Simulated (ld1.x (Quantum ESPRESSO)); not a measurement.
# A TM potential for oxygen, from input to tests, part 2 of 2

Aim: build the potential from the settings below, then test how well it stands in for the atom: other configurations, scattering, ghost states and the plane-wave cutoff that it needs.

ld1.x (Quantum ESPRESSO) 7.5; LDA (PW92), scalar-relativistic. Step numbers count through all parts.

## 3. Testing the new file in other configurations

The input, O.test.in:

```
 &input
   title='O', zed=8., rel=1, dft='PW', iswitch=2,
   config='[He] 2s2 2p4 3d-2'
 /
 &test
   file_pseudo='O.UPF', nconf=10,
   configts(1)='2s2 2p4',
   configts(2)='2s2 2p3',
   configts(3)='2s2 2p2',
   configts(4)='2s2 2p1',
   configts(5)='2s2 2p3.5',
   configts(6)='2s2 2p4.3',
   configts(7)='2s2 2p0',
   configts(8)='2s1 2p5',
   configts(9)='2s2 2p4', lsdts(9)=1,
   configts(10)='2s2 2p3', lsdts(10)=1
 /
```

The run is started by

```console
$ ld1.x < O.test.in > O.test.out
```

O.test.out, the pseudopotential blocks:

```text
     ---------------------- Testing the pseudopotential ----------------------

     O
     scalar relativistic calculation

     atomic number is  8.00   valence charge is  6.00
     dft =PW   lsd =0 sic =0 latt =0  beta=0.20 tr2=1.0E-14
     mesh =1095 r(mesh) =  99.04343 xmin = -7.00 dx = 0.01250

     n l     nl             e AE (Ry)        e PS (Ry)    De AE-PS (Ry)
     1 0     2S   1( 2.00)       -1.74585       -1.74586        0.00001
     2 1     2P   1( 4.00)       -0.67601       -0.67601        0.00000

     eps = 8.9E-15  iter =  5

     Etot =    -149.052510 Ry,     -74.526255 Ha,   -2027.962713 eV
     Etotps =   -31.884435 Ry,     -15.942218 Ha,    -433.809840 eV

     Ekin =      20.647360 Ry,      10.323680 Ha,     280.921647 eV
     Encl =     -72.254208 Ry,     -36.127104 Ha,    -983.068587 eV
     Ehrt =      26.952745 Ry,      13.476373 Ha,     366.710779 eV
     Ecxc =      -7.117275 Ry,      -3.558638 Ha,     -96.835463 eV
     (Ecc =      -0.577413 Ry,      -0.288706 Ha,      -7.856099 eV)
     Epseu=      -0.113057 Ry,      -0.056528 Ha,      -1.538215 eV

     ---------------------- End of pseudopotential test ----------------------

     ---------------------- Testing the pseudopotential ----------------------

     O
     scalar relativistic calculation

     atomic number is  8.00   valence charge is  6.00
     dft =PW   lsd =0 sic =0 latt =0  beta=0.20 tr2=1.0E-14
     mesh =1095 r(mesh) =  99.04343 xmin = -7.00 dx = 0.01250

     n l     nl             e AE (Ry)        e PS (Ry)    De AE-PS (Ry)
     1 0     2S   1( 2.00)       -2.89585       -2.89736        0.00151
     2 1     2P   1( 3.00)       -1.80734       -1.80247       -0.00487

     eps = 2.6E-16  iter =  7

     Etot =    -147.833561 Ry,     -73.916780 Ha,   -2011.378058 eV
     Etotps =   -30.667009 Ry,     -15.333504 Ha,    -417.245912 eV
     dEtot_ae =       1.218950 Ry
     dEtot_ps =       1.217426 Ry,   Delta E=       0.001523 Ry

     Ekin =      18.734624 Ry,       9.367312 Ha,     254.897547 eV
     Encl =     -64.058279 Ry,     -32.029139 Ha,    -871.557280 eV
     Ehrt =      20.452212 Ry,      10.226106 Ha,     278.266522 eV
     Ecxc =      -6.208415 Ry,      -3.104208 Ha,     -84.469794 eV
     (Ecc =      -0.577413 Ry,      -0.288706 Ha,      -7.856099 eV)
     Epseu=       0.412849 Ry,       0.206424 Ha,       5.617094 eV

     ---------------------- End of pseudopotential test ----------------------

     ---------------------- Testing the pseudopotential ----------------------

     O
     scalar relativistic calculation

     atomic number is  8.00   valence charge is  6.00
     dft =PW   lsd =0 sic =0 latt =0  beta=0.20 tr2=1.0E-14
     mesh =1095 r(mesh) =  99.04343 xmin = -7.00 dx = 0.01250

     n l     nl             e AE (Ry)        e PS (Ry)    De AE-PS (Ry)
     1 0     2S   1( 2.00)       -4.26460       -4.26023       -0.00436
     2 1     2P   1( 2.00)       -3.18663       -3.15967       -0.02696  !

     eps = 3.0E-17  iter =  7

     Etot =    -145.355710 Ry,     -72.677855 Ha,   -1977.665183 eV
     Etotps =   -28.202922 Ry,     -14.101461 Ha,    -383.720298 eV
     dEtot_ae =       3.696800 Ry
     dEtot_ps =       3.681513 Ry,   Delta E=       0.015287 Ry

     Ekin =      15.452519 Ry,       7.726260 Ha,     210.242233 eV
     Encl =     -53.830646 Ry,     -26.915323 Ha,    -732.403245 eV
     Ehrt =      14.018678 Ry,       7.009339 Ha,     190.733831 eV
     Ecxc =      -5.105867 Ry,      -2.552934 Ha,     -69.468864 eV
     (Ecc =      -0.577413 Ry,      -0.288706 Ha,      -7.856099 eV)
     Epseu=       1.262394 Ry,       0.631197 Ha,      17.175746 eV

     ---------------------- End of pseudopotential test ----------------------

     ---------------------- Testing the pseudopotential ----------------------

     O
     scalar relativistic calculation

     atomic number is  8.00   valence charge is  6.00
     dft =PW   lsd =0 sic =0 latt =0  beta=0.20 tr2=1.0E-14
     mesh =1095 r(mesh) =  99.04343 xmin = -7.00 dx = 0.01250

     n l     nl             e AE (Ry)        e PS (Ry)    De AE-PS (Ry)
     1 0     2S   1( 2.00)       -5.81439       -5.78675       -0.02764  !
     2 1     2P   1( 1.00)       -4.78075       -4.69854       -0.08221  !

     eps = 6.8E-16  iter =  7

     Etot =    -141.388937 Ry,     -70.694469 Ha,   -1923.694490 eV
     Etotps =   -24.287140 Ry,     -12.143570 Ha,    -330.443370 eV
     dEtot_ae =       7.663573 Ry
     dEtot_ps =       7.597295 Ry,   Delta E=       0.066278 Ry

     Ekin =      10.790510 Ry,       5.395255 Ha,     146.812364 eV
     Encl =     -41.934795 Ry,     -20.967397 Ha,    -570.551947 eV
     Ehrt =       8.311787 Ry,       4.155894 Ha,     113.087627 eV
     Ecxc =      -3.890704 Ry,      -1.945352 Ha,     -52.935723 eV
     (Ecc =      -0.577413 Ry,      -0.288706 Ha,      -7.856099 eV)
     Epseu=       2.436062 Ry,       1.218031 Ha,      33.144308 eV

     ---------------------- End of pseudopotential test ----------------------

     ---------------------- Testing the pseudopotential ----------------------

     O
     scalar relativistic calculation

     atomic number is  8.00   valence charge is  6.00
     dft =PW   lsd =0 sic =0 latt =0  beta=0.20 tr2=1.0E-14
     mesh =1095 r(mesh) =  99.04343 xmin = -7.00 dx = 0.01250

     n l     nl             e AE (Ry)        e PS (Ry)    De AE-PS (Ry)
     1 0     2S   1( 2.00)       -2.29006       -2.29120        0.00114
     2 1     2P   1( 3.50)       -1.20771       -1.20655       -0.00116

     eps = 6.8E-16  iter =  7

     Etot =    -148.584619 Ry,     -74.292310 Ha,   -2021.596731 eV
     Etotps =   -31.416732 Ry,     -15.708366 Ha,    -427.446418 eV
     dEtot_ae =       0.467891 Ry
     dEtot_ps =       0.467703 Ry,   Delta E=       0.000188 Ry

     Ekin =      19.859502 Ry,       9.929751 Ha,     270.202295 eV
     Encl =     -68.438944 Ry,     -34.219472 Ha,    -931.159274 eV
     Ehrt =      23.745920 Ry,      11.872960 Ha,     323.079694 eV
     Ecxc =      -6.692831 Ry,      -3.346415 Ha,     -91.060600 eV
     (Ecc =      -0.577413 Ry,      -0.288706 Ha,      -7.856099 eV)
     Epseu=       0.109621 Ry,       0.054810 Ha,       1.491466 eV

     ---------------------- End of pseudopotential test ----------------------

     ---------------------- Testing the pseudopotential ----------------------

     O
     scalar relativistic calculation

     atomic number is  8.00   valence charge is  6.00
     dft =PW   lsd =0 sic =0 latt =0  beta=0.20 tr2=1.0E-14
     mesh =1095 r(mesh) =  99.04343 xmin = -7.00 dx = 0.01250

     n l     nl             e AE (Ry)        e PS (Ry)    De AE-PS (Ry)
     1 0     2S   1( 2.00)       -1.45412       -1.45343       -0.00069
     2 1     2P   1( 4.30)       -0.39409       -0.39415        0.00006

     eps = 3.0E-15  iter =  9

     Etot =    -149.212254 Ry,     -74.606127 Ha,   -2030.136134 eV
     Etotps =   -32.044208 Ry,     -16.022104 Ha,    -435.983663 eV
     dEtot_ae =      -0.159743 Ry
     dEtot_ps =      -0.159773 Ry,   Delta E=       0.000030 Ry

     Ekin =      20.961697 Ry,      10.480849 Ha,     285.198421 eV
     Encl =     -74.235269 Ry,     -37.117634 Ha,   -1010.022286 eV
     Ehrt =      28.773650 Ry,      14.386825 Ha,     391.485449 eV
     Ecxc =      -7.336536 Ry,      -3.668268 Ha,     -99.818661 eV
     (Ecc =      -0.577413 Ry,      -0.288706 Ha,      -7.856099 eV)
     Epseu=      -0.207750 Ry,      -0.103875 Ha,      -2.826587 eV

     ---------------------- End of pseudopotential test ----------------------

     ---------------------- Testing the pseudopotential ----------------------

     O
     scalar relativistic calculation

     atomic number is  8.00   valence charge is  6.00
     dft =PW   lsd =0 sic =0 latt =0  beta=0.20 tr2=1.0E-14
     mesh =1095 r(mesh) =  99.04343 xmin = -7.00 dx = 0.01250

     n l     nl             e AE (Ry)        e PS (Ry)    De AE-PS (Ry)
     1 0     2S   1( 2.00)       -7.51614       -7.43620       -0.07994  !
     2 1     2P   1( 0.00)       -6.56122       -6.37367       -0.18755  !

     eps = 7.7E-15  iter =  8

     Etot =    -135.732168 Ry,     -67.866084 Ha,   -1846.730222 eV
     Etotps =   -18.760258 Ry,      -9.380129 Ha,    -255.246312 eV
     dEtot_ae =      13.320342 Ry
     dEtot_ps =      13.124177 Ry,   Delta E=       0.196165 Ry

     Ekin =       4.789320 Ry,       2.394660 Ha,      65.162021 eV
     Encl =     -28.656454 Ry,     -14.328227 Ha,    -389.890924 eV
     Ehrt =       3.827045 Ry,       1.913522 Ha,      52.069594 eV
     Ecxc =      -2.642205 Ry,      -1.321103 Ha,     -35.949037 eV
     (Ecc =      -0.577413 Ry,      -0.288706 Ha,      -7.856099 eV)
     Epseu=       3.922037 Ry,       1.961019 Ha,      53.362035 eV

     ---------------------- End of pseudopotential test ----------------------

     ---------------------- Testing the pseudopotential ----------------------

     O
     scalar relativistic calculation

     atomic number is  8.00   valence charge is  6.00
     dft =PW   lsd =0 sic =0 latt =0  beta=0.20 tr2=1.0E-14
     mesh =1095 r(mesh) =  99.04343 xmin = -7.00 dx = 0.01250

     n l     nl             e AE (Ry)        e PS (Ry)    De AE-PS (Ry)
     1 0     2S   1( 1.00)       -1.77955       -1.77956        0.00002
     2 1     2P   1( 5.00)       -0.70534       -0.70805        0.00271

     eps = 1.9E-16  iter =  7

     Etot =    -147.980489 Ry,     -73.990245 Ha,   -2013.377122 eV
     Etotps =   -30.813735 Ry,     -15.406868 Ha,    -419.242229 eV
     dEtot_ae =       1.072021 Ry
     dEtot_ps =       1.070700 Ry,   Delta E=       0.001322 Ry

     Ekin =      23.596725 Ry,      11.798363 Ha,     321.049805 eV
     Encl =     -72.048971 Ry,     -36.024486 Ha,    -980.276191 eV
     Ehrt =      26.744050 Ry,      13.372025 Ha,     363.871332 eV
     Ecxc =      -7.073908 Ry,      -3.536954 Ha,     -96.245422 eV
     (Ecc =      -0.577413 Ry,      -0.288706 Ha,      -7.856099 eV)
     Epseu=      -2.031631 Ry,      -1.015816 Ha,     -27.641753 eV

     ---------------------- End of pseudopotential test ----------------------

     ---------------------- Testing the pseudopotential ----------------------

     O
     scalar relativistic calculation

     atomic number is  8.00   valence charge is  6.00
     dft =PW   lsd =1 sic =0 latt =0  beta=0.20 tr2=1.0E-14
     mesh =1095 r(mesh) =  99.04343 xmin = -7.00 dx = 0.01250

     n l     nl             e AE (Ry)        e PS (Ry)    De AE-PS (Ry)
     1 0     2S   1( 1.00)       -1.83396       -1.83859        0.00463
     2 1     2P   1( 3.00)       -0.76115       -0.76333        0.00218
     1 0     2S   2( 1.00)       -1.60666       -1.60059       -0.00608  !
     2 1     2P   2( 1.00)       -0.54438       -0.54185       -0.00253

     eps = 9.8E-15  iter = 17

     Etot =    -149.160770 Ry,     -74.580385 Ha,   -2029.435664 eV
     Etotps =   -31.994984 Ry,     -15.997492 Ha,    -435.313941 eV
     dEtot_ae =      -0.108260 Ry
     dEtot_ps =      -0.110549 Ry,   Delta E=       0.002289 Ry

     Ekin =      20.813685 Ry,      10.406843 Ha,     283.184611 eV
     Encl =     -72.427640 Ry,     -36.213820 Ha,    -985.428240 eV
     Ehrt =      27.042135 Ry,      13.521068 Ha,     367.926996 eV
     Ecxc =      -7.255923 Ry,      -3.627961 Ha,     -98.721858 eV
     (Ecc =      -0.577413 Ry,      -0.288706 Ha,      -7.856099 eV)
     Epseu=      -0.167242 Ry,      -0.083621 Ha,      -2.275449 eV

     ---------------------- End of pseudopotential test ----------------------

     ---------------------- Testing the pseudopotential ----------------------

     O
     scalar relativistic calculation

     atomic number is  8.00   valence charge is  6.00
     dft =PW   lsd =1 sic =0 latt =0  beta=0.20 tr2=1.0E-14
     mesh =1095 r(mesh) =  99.04343 xmin = -7.00 dx = 0.01250

     n l     nl             e AE (Ry)        e PS (Ry)    De AE-PS (Ry)
     1 0     2S   1( 1.00)       -3.02861       -3.03846        0.00986  !
     2 1     2P   1( 3.00)       -1.94261       -1.94191       -0.00070
     1 0     2S   2( 1.00)       -2.61864       -2.60792       -0.01072  !
     2 1     2P   2( 0.00)       -1.52891       -1.51971       -0.00921  !

     eps = 1.8E-15  iter =  9

     Etot =    -148.139850 Ry,     -74.069925 Ha,   -2015.545345 eV
     Etotps =   -30.978995 Ry,     -15.489498 Ha,    -421.490704 eV
     dEtot_ae =       0.912660 Ry
     dEtot_ps =       0.905440 Ry,   Delta E=       0.007220 Ry

     Ekin =      19.167609 Ry,       9.583805 Ha,     260.788611 eV
     Encl =     -64.481056 Ry,     -32.240528 Ha,    -877.309459 eV
     Ehrt =      20.640502 Ry,      10.320251 Ha,     280.828336 eV
     Ecxc =      -6.578897 Ry,      -3.289448 Ha,     -89.510452 eV
     (Ecc =      -0.577413 Ry,      -0.288706 Ha,      -7.856099 eV)
     Epseu=       0.272846 Ry,       0.136423 Ha,       3.712260 eV

     ---------------------- End of pseudopotential test ----------------------
```

The tests as a table, with energies relative to 2s2 2p4. Spin-polarised rows fill open shells by Hund's rule and count from the unpolarised reference.

```csv
valence configuration,charge,ΔE all-electron (eV),error AE − PS (meV)
2s2 2p3,+1,16.585,+21
2s2 2p2,+2,50.298,+208
2s2 2p1,+3,104.268,+902
2s2 2p3.5,+0.5,6.366,+2.6
2s2 2p4.3,-0.3,-2.173,+0.4
2s2 2p0,+4,181.232,+2669
2s1 2p5,0,14.586,+18
2s2 2p4 (spin-polarised),0,-1.473,+31
2s2 2p3 (spin-polarised),+1,12.417,+98
```

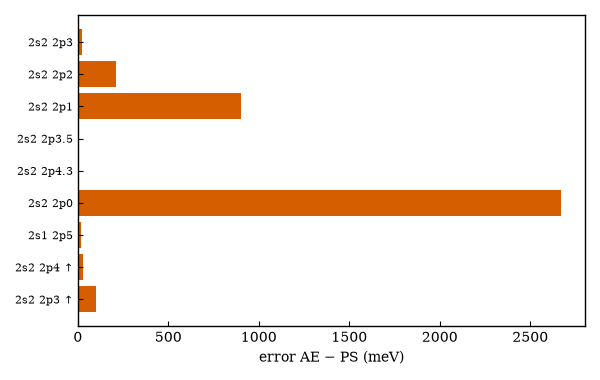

Error of the potential in each test configuration; ↑ marks spin-polarised tests.

## 4. Logarithmic derivatives

Taken from the files of the generation run. The phase is arctan(r·u′/u) with u = r·R, unwrapped, with energies in Ry. A pole is an energy at which the radial function vanishes at the test radius. The pseudo phase is shifted by a multiple of π to meet the all-electron one at the reference energy. Levels narrower than the energy grid can be missing from the poles. The last column is the largest difference on the grid between −1 and +1 Ry.

```tsv
channel	radius (bohr)	reference (Ry)	poles AE	poles PS	window around the reference with phases within 0.05 rad (Ry)	largest difference near zero (rad)
s	1.69	-1.75	-0.64	-0.65	below 4.2	0.002
p	1.69	-0.68	0.38	0.39	below 3.4	0.005
d	1.69	0.15	none	none	the whole range	0.000
```

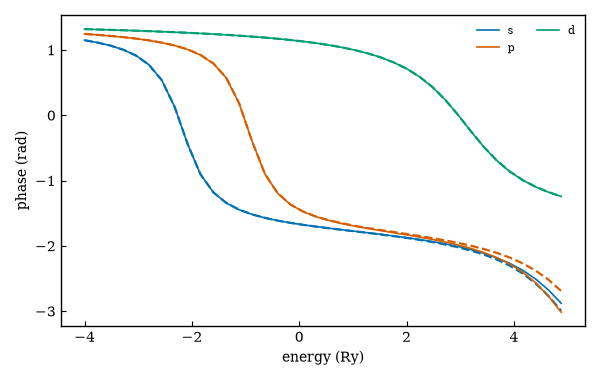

All-electron (solid) and pseudo (dashed) phases against energy.

## 5. Cutoff and ghost test in a Bessel basis

A separate test, outside the generator: the pseudo-atom's Hamiltonian at the reference potential is diagonalised in spherical Bessel functions j_l(qr) that vanish at 20 bohr, with q² up to the cutoff.

All-electron valence levels (Ry): 2s -1.7458, 2p -0.6760. The lowest levels of each channel (Ry) by cutoff; the last column sums, over occupied levels, occupation times the distance from the level at 400 Ry. A positive value at high cutoff is not a bound level.

```
cutoff (Ry)     s #1     p #1    d #1    f #1  Σ f·Δε (mRy)
          8  -1.5798  -0.0736  0.0797  0.1208        2741.5
         18  -1.6020  -0.3227  0.0797  0.1208        1700.8
         35  -1.6751  -0.6239  0.0797  0.1208         349.8
         55  -1.7278  -0.6743  0.0797  0.1208          42.8
         90  -1.7372  -0.6758  0.0797  0.1208          17.8
        140  -1.7412  -0.6760  0.0797  0.1208           9.2
        230  -1.7451  -0.6760  0.0797  0.1208           1.2
        300  -1.7453  -0.6760  0.0797  0.1208           0.8
        400  -1.7458  -0.6760  0.0797  0.1208           0.0
```

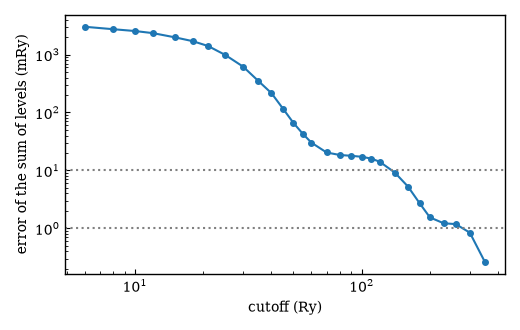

Occupation-weighted error of the valence levels against the cutoff; the dotted lines mark 10 and 1 mRy.

The sum stays within 10 mRy from 140 Ry and within 1 mRy from 300 Ry. The sum leaves out empty levels, which can need more. Ghost test: no level below the all-electron spectrum of its channel (s, p, d, f tested).

## 6. Outcome

This closing draws on all 2 parts.

| quantity | value |
| --- | --- |
| cutoffs for 10 and 1 mRy, occupied levels | 140 Ry and 300 Ry |
| bound ghosts | none found |
| largest test error (AE − PS), unpolarised tests | +2669 meV, for 2s2 2p0 |
| largest phase difference near zero energy, channels read | 0.005 rad |

What this shows: The worst unpolarised test, 2s2 2p0, is off by 2669 meV on 181.2 eV; by total energies transferability rates as poor. That test lies far up in energy; among those under 40 eV, nearer to bonding, the largest error is 21 meV. It counts as very hard, with 140 Ry needed at the looser tolerance. The slowest occupied level is 2s: taken alone it needs 200 Ry to come within 1 mRy, against 60 Ry for 2p. No bound ghost shows below the valence levels. Near zero energy the phases of the channels with partial waves agree within 0.005 rad. These are tests on the free atom; a crystal test is still owed.

Run time: the calculation behind this took 0.73 s on one thread of Arm Neoverse V2. The machine was shared, so the time is rough.
